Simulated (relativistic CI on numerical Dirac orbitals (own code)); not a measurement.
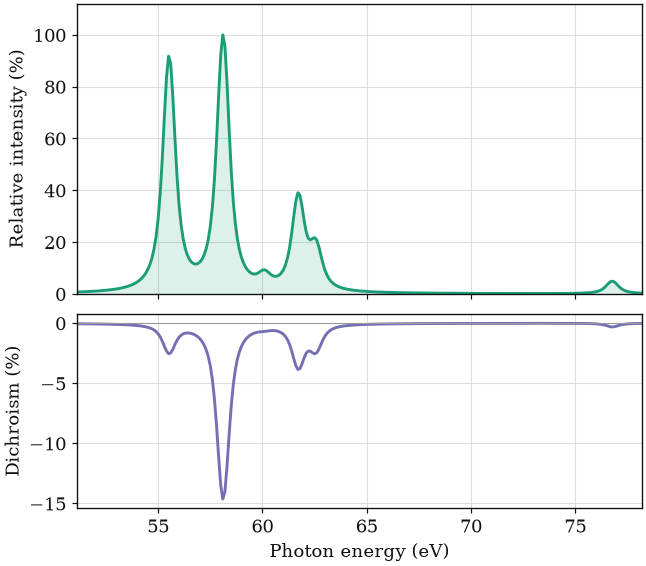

Computed core-level spectrum (absorption) of an ion of charge +3 in a field of Td symmetry with 10Dq = −7,350 cm⁻¹. Multiplet model: relativistic Dirac–Coulomb–Breit theory, one configuration a step, Slater integrals scaled by 0.9, 300 K, Voigt broadening (Lorentzian 0.6 eV, Gaussian 0.3 eV full widths), computed with a radial Dirac CI code. Dichroism is for the ground state at zero temperature, magnetised by an exchange field of 10 meV on Sz.

Q: Which element and which edge or line is it?

A: O₂,₃ X-ray absorption of Au³⁺ (gold, Z = 79), initial configuration [Xe] 4f¹⁴ 5d⁸. The main maxima lie at 55.5 eV (92), 58.1 eV (100), 60.1 eV (9), 61.7 eV (39) and 62.5 eV (22), heights in % of the largest; the centroid is at 58.4 eV. The ground state has S = 0.98. The circular dichroism (Δm = −1 less Δm = +1) is largest at 58.1 eV, −15 % of the isotropic maximum. The magnetised ground state has ⟨Lz⟩ = −0.12 and ⟨Sz⟩ = −0.05.

Limits of the model: free-ion energies, so absolute edge positions are off by a few eV from solids; core and valence shell share one n, so the strongest features autoionise and are far broader and can lie several eV off in experiment.
